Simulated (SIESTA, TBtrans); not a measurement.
# 13 atomic layers of InAs(001), As-terminated, between W(100) leads (relaxed at zero bias, lead layers held): electron transport, part 3 of 3

A study of how the conductance of 13 atomic layers of InAs(001), As-terminated, between W(100) leads (relaxed at zero bias, lead layers held) changes with the level of theory. The current runs along the third cell vector; the first and last atoms are layers of the leads.

SIESTA 5.4.2 and TBtrans 5.4.2; PBE, numerical atomic orbitals (DZP), PseudoDojo norm-conserving files converted to PSML; other levels are named step by step (the session's first sound run).

So far, conductance (G₀): step 5 (T(E) at 0 V, case PBE, DZP, periodic) 0.0644. Also open channels of the lead: step 5 2.57.

## (7) Transmission at zero bias, case basis SZP

This step: PBE, numerical atomic orbitals (SZP), PseudoDojo norm-conserving files converted to PSML; Hamiltonian of the periodic cell between leads' self-energies (TBtrans 5.4.2).

File TBT.fdf:

```
TS.Voltage 0 eV
TBT.HS DEV.TSHS
%block TBT.k
  12 0 0 0.0
  0 12 0 0.0
  0 0 1 0.0
%endblock TBT.k
%block TBT.Contour.line
  from -1.02 eV to 1.02 eV
  delta 0.04 eV
  method mid-rule
%endblock TBT.Contour.line
TBT.T.Bulk true
TBT.DOS.Gf true
TBT.T.Eig 0
TBT.Elecs.Eta 0.0001 eV
%include DEV.fdf
```

Launch:

```bash
OMP_NUM_THREADS=1 mpirun -n 4 tbtrans TBT.fdf > szp.tbt0.out
```

What it wrote:

```text
[set-up: chosen lines alone; mixer, timer, moment and ruler lines and repeats of a warning are left out throughout]
                           *  WELCOME TO TBtrans  *
reinit: Reading from file TBT.fdf
reinit: System Label: DEV
tbt: Number of transport k-points = 74
tbt: Electronic temperature (reference)             =  300.0000 K
tbt: No applied bias
tbt:           >> Electrodes <<
tbt: >> Left
tbt:   Chemical shift                               =    0.000000 eV
tbt:   Electronic temperature                       =  300.000000 K
[...]
tbt:   Electronic temperature                       =  300.000000 K
tbt:   Electrode self-energy imaginary Eta          =  0.1000E-03 eV
ts:              >> TBtrans contour <<
 Left principal cell is perfect!
 Right principal cell is perfect!
Region (23): [A]-device
  [ 9 -- 31 ]
  [ 1 -- 8 ]
  [ 9 -- 14 ]
  [ 32 -- 39 ]
  [ 24 -- 31 ]
Region (5): [TRI] device region
tbt: [memory] sum of electrode and sparse: 12.088 MB
tbt: Estimated file size of DEV.TBT.nc: 7.538 MB
[...]
Currents (ensure entire Fermi function window):
Left -> Right, V [V] / I [A]:  0.00000     V /  0.00000     A
Left -> Right, V [V] / P [W]:  0.00000     V /  0.00000     W
```

The job ended after 2.2 min (4 MPI ranks of Arm Neoverse V1, shared host; peak memory 0.23 GiB).

This step gave:

* transmission at the Fermi level: 0.05141
* open channels of the lead: 2.595
* conductance: 0.06319 G₀
* conductance per area: 2.42e13 S/m²

One spin. Transmission against energy, zero at the Fermi level:

```csv
energy (eV),transmission
-1.000,0.00886
-0.960,0.0479
-0.840,0.00174
-0.680,9.4e-4
-0.520,0.00786
-0.400,0.00475
-0.240,0.0422
-0.080,0.0863
-0.040,0.0897
0.000,0.0514
0.040,0.0752
0.080,0.0210
0.240,0.00860
0.400,0.0188
0.520,0.0372
0.680,0.0547
0.840,0.163
1.000,0.204
```

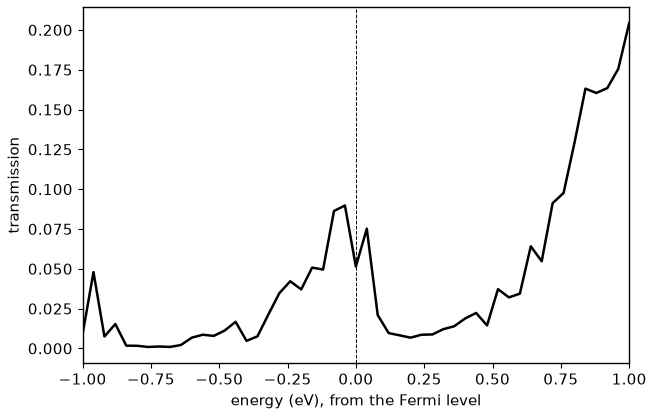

Transmission, plotted against energy.

The conductance is 0.0632 G0, 1.9 % under that of the case PBE, DZP, periodic. That is a thermal mean; T at the Fermi level itself gives 0.0514 G0, and T(E) is not smooth near it. Per area that is a resistance of 0.0413 Ω µm².

## (8) Levels compared

This step: transmission of one junction over levels of basis, functional and code, with cost (SIESTA post-processed).

The levels are set side by side. They share one geometry, unless a row names other leads, so they differ by the settings that each row names.

Times from shared hosts. Ladder, by row:

```csv
level,program,"T at E_F, sum over listed spins",conductance (G0),r.m.s. of T(E) from the first row,"core-minutes, all zero-bias steps"
"PBE, DZP, periodic",TBtrans,0.05892,0.06443,0,69.37
basis SZP,TBtrans,0.05141,0.06319,0.01603,26.4
```

1e-10 stands for smaller values and for energies where a level's lead has no channel. Table of transmission by energy, zero at the Fermi level:

```csv
energy (eV),"PBE, DZP, periodic",basis SZP
-1.000,0.0111,0.00886
-0.920,0.0545,0.00749
-0.840,0.0141,0.00174
-0.680,0.00107,9.4e-4
-0.520,0.0148,0.00786
-0.440,0.0424,0.0167
-0.400,0.00533,0.00475
-0.240,0.0410,0.0422
-0.080,0.0852,0.0863
0.000,0.0589,0.0514
0.080,0.0244,0.0210
0.240,0.0170,0.00860
0.400,0.0212,0.0188
0.520,0.0435,0.0372
0.680,0.0901,0.0547
0.840,0.173,0.163
1.000,0.256,0.204
```

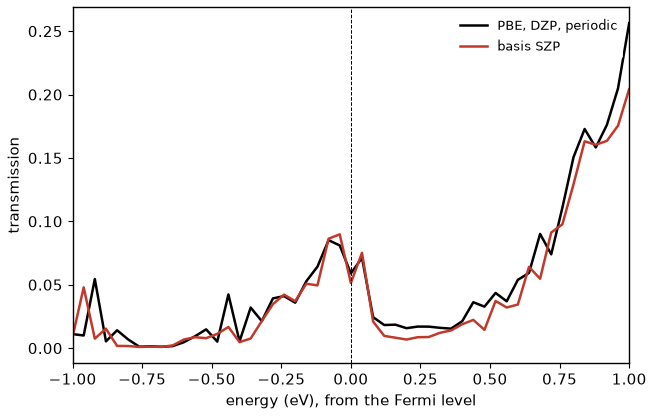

Transmission against energy.

## (9) Results

| Item | Value |
| --- | --- |
| conductance, PBE, DZP, periodic | 0.0644 G₀ |
| conductance, basis SZP | 0.0632 G₀ |
| largest force component left on a free atom in the relaxation shown, at its settings | 0.0735 eV/Å |

The conductance is 0.0644 G0 by PBE, DZP, periodic and spans 0.0632 (basis SZP) to 0.0644 G0 (PBE, DZP, periodic) over the 2 levels of the ladder counted here; side tests aren't counted. So the choice hardly matters here. In the case PBE, DZP, periodic the junction passes 2.6 % of what the lead's channels allow. Among rungs that give a conductance the cost spans 26 to 69 core-minutes on shared hosts, where costs within about 30 % count as alike and the number of cycles enters too; among the ladder's rungs the cheapest within 10 % of the conductance by PBE, DZP, periodic is basis SZP, a match at the Fermi level that need not hold over the whole curve. In the case basis SZP T(E) doesn't run one way near the Fermi level; it lies from 0.021 to 0.090 within 0.08 eV. The transverse mesh and the energy step were not refined, so the conductance is not shown to be converged. The join to the bulk electrodes is poor in 1 of the transmission runs shown, as the density of states beside them shows, so differences of a few per cent between cases aren't significant. The barrier is strained to the lead's lattice, with one termination and registry; semilocal functionals give it too small a gap. Spin-orbit coupling is left out. Of the session's 8 records, 1 is not shown: repeated electrode runs and relaxations, cycles of the same form as earlier ones, some side tests of settings, or summaries that rest on unsound runs.

[Logs are printed without paths, hosts, clocks, repeated set-up lines and the standing remarks that a program may print on its own settings, such as how far it seeks lower states.]

[Hosts, paths, dates, database ids (printed as entryN), source tags and the programs' standing remarks are cut or masked in the printed files.]

[The hand estimate by Mott's formula is printed only where it lies within 25 % of the full integral.]
